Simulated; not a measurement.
**H5N2OSi···H: density, localisation and related maps**

Input file:

```
crystal:
  periodic: [false, false, false]
  atoms:
    - {symbol: Si, position_ang: [-0.135717, 0.249451, -0.269313]}
    - {symbol: H, position_ang: [0.578114, -0.939438, -1.419210]}
    - {symbol: O, position_ang: [-0.532454, 1.006511, -1.574190]}
    - {symbol: H, position_ang: [0.163860, -0.194022, -1.858706]}
    - {symbol: N, position_ang: [1.144719, 0.728012, 0.704574]}
    - {symbol: N, position_ang: [-1.234716, -0.638009, 0.636951]}
    - {symbol: H, position_ang: [1.338465, 0.382195, 1.627664]}
    - {symbol: H, position_ang: [1.861302, 1.337951, 0.350028]}
    - {symbol: H, position_ang: [-2.104705, -0.944163, 0.236845]}
    - {symbol: H, position_ang: [-1.078868, -0.988587, 1.565356]}
basis:
  gaussian: {orbitals: def2-TZVPP}
hamiltonian: {xc: pbe0, dispersion: d4}
output: {orbitals: {seedname: orbitals}}
```

Command:

```sh
dft run in.yaml --threads 4 --pin off --events-out ev --progress --plain --max-ram 9574MiB
```

A transition-state structure; geometry: PBE0-D4/def2-TZVP.

The calculation used RKS PBE0-D4/def2-TZVPP.

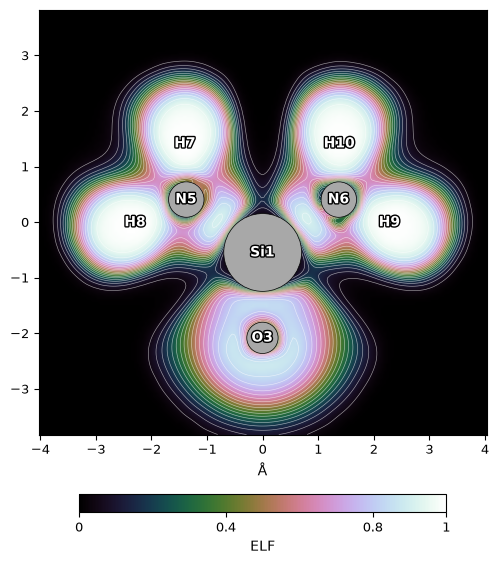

Figure 1. Electron localisation function on the plane of atoms H7, N5 and H8. Grey discs cover the atomic cores.

Interpret the plot.

The section cuts through Si, O, N and H sites.
Si–O (1.56 Å): the ELF peaks at about 0.85 between the atoms, as expected for a polar covalent bond.
Si–N (1.68 Å): the ELF peaks at about 0.90 between the atoms; a shared but strongly polarised pair.
N–H (1.00 Å): the ELF climbs to about 1 towards the hydrogen, as it does in any bond to H (a covalent bond by its length).
The ELF also peaks beside O3, away from the bonds: lone-pair regions.

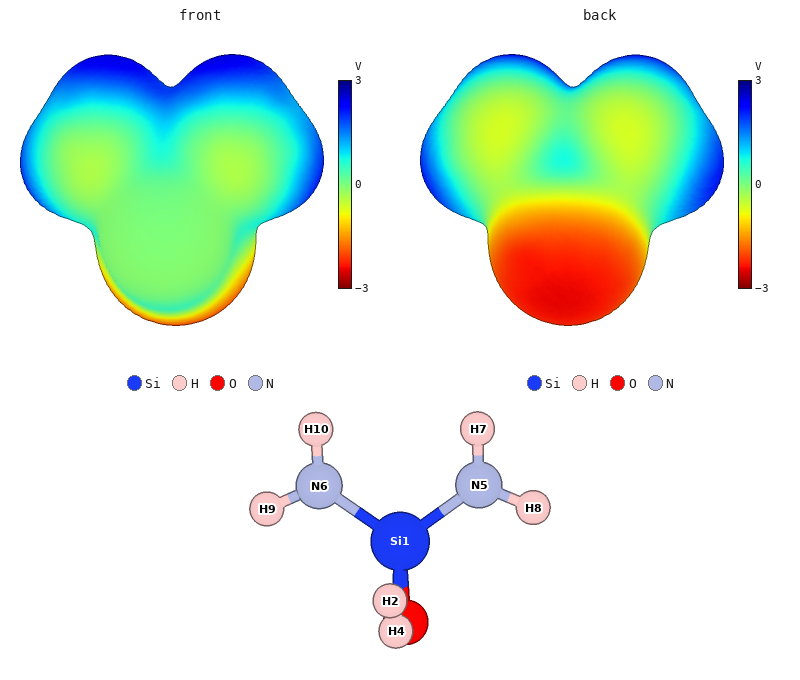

Figure 2. The molecular electrostatic potential painted on the density surface at 0.002 e/bohr³, seen from the front and from behind; the colour scale runs from red (negative) to blue (positive). The bare structure is drawn below in the same view.

Which sites attract a positive test charge, and which a negative one?

A positive charge is drawn to the negative regions and a negative charge to the positive ones. The most negative region (about −2.4 V, or −55 kcal/mol for a unit charge) lies over O3, the most positive (about +2.4 V, or +55 kcal/mol for a unit charge) over H7 and H10. O3 is a likely acceptor of a hydrogen bond.

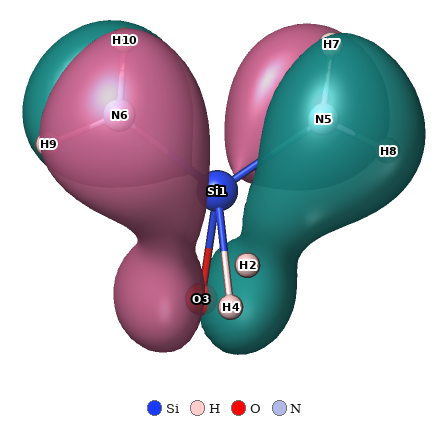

Figure 3. The HOMO−1 at ±0.08 Å⁻³ᐟ² (teal and pink are the two phases), seen at a tilt.

Describe this orbital and give its energy.

Its weight (Hirshfeld) is mainly on N5 (about 35 %), N6 (about 35 %) and O3 (about 10 %); largely a combination of lone pairs on N5, N6 and O3. Its energy is −8.01 eV.

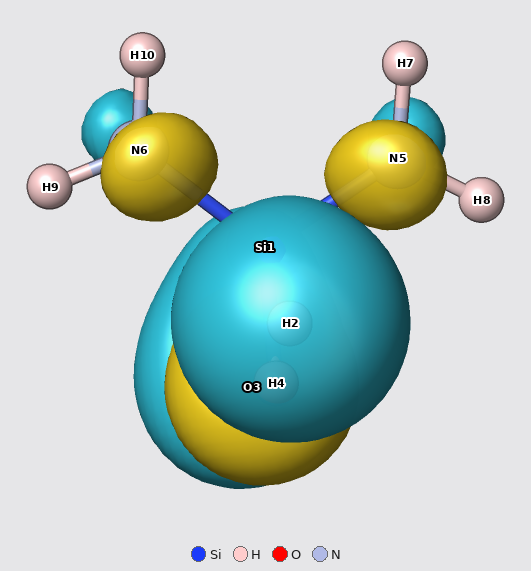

Figure 4. The HOMO at ±0.08 Å⁻³ᐟ² (yellow and cyan are the two phases), seen at a tilt.

Where does this orbital lie, and at what energy?

Its weight (Hirshfeld) is mainly on O3 (about 55 %), H2 (about 20 %), Si1 (about 15 %) and H4 (about 5 %). Its energy is −7.28 eV.

The PBE0-D4/def2-TZVPP run behind this (10 atoms in its input) needed 1.8 s of wall time on 4 threads of Arm Neoverse V1. The host was shared, and the program was a development build.
